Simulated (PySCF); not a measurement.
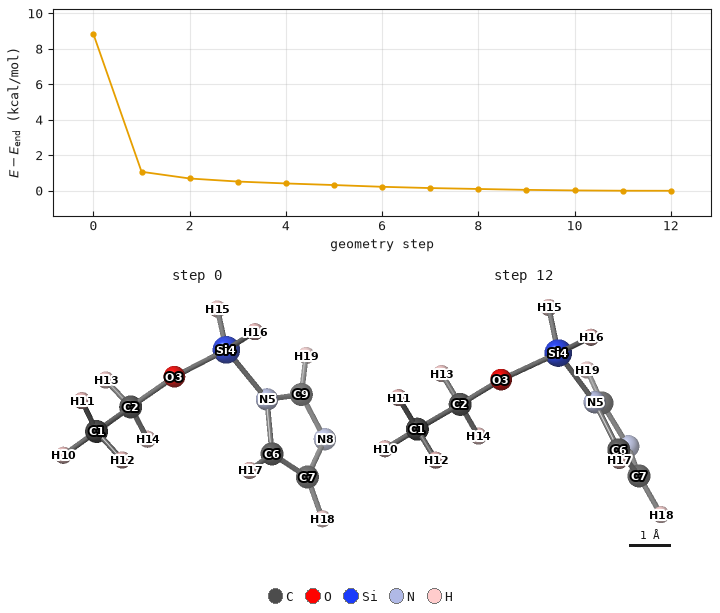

First and last geometry of a relaxation of C$_{5}$H$_{10}$N$_{2}$OSi, with the history of the run. Style: ball-and-stick. Shown at a tilt.

The start comes from GFN2-xTB. Its atoms were then displaced at random by about 0.01 Å.

Level of theory: PBE0-D3(BJ)/def2-SVP geometry optimisation, gas phase (PySCF 2.14.0, density-fitted response routines). 

### What do the curves and the structures tell?

It converged. Over 12 geometry steps the energy falls by 8.83 kcal/mol. The largest moves after the best rigid fit, 1.19 Å, are those of H17 and H19. By element the largest moves are H 1.19 Å, C 0.68 Å, N 0.63 Å, Si 0.31 Å, O 0.24 Å. Among the contacts that change: O3–Si4 1.557 → 1.649 Å, C1–H11 1.052 → 1.100 Å, C1–C2 1.539 → 1.509 Å, C6–C7 1.344 → 1.371 Å. Among the angles between lasting bonds that change: C2–O3–Si4 133.8° → 124.9°, O3–Si4–H16 101.5° → 106.2°, Si4–N5–C9 130.8° → 127.2°. Among other motions, torsion angles change about Si4–N5 by about 35°. Cost: 7.2 min on 1 thread of AMD EPYC (shared host).

| step | E − E(0), kcal/mol |
| --- | --- |
| 0 | 0.00 |
| 1 | -7.76 |
| 2 | -8.14 |
| 3 | -8.31 |
| 4 | -8.42 |
| 5 | -8.51 |
| 6 | -8.61 |
| 7 | -8.68 |
| 8 | -8.73 |
| 9 | -8.78 |
| 10 | -8.81 |
| 11 | -8.83 |
| 12 | -8.83 |
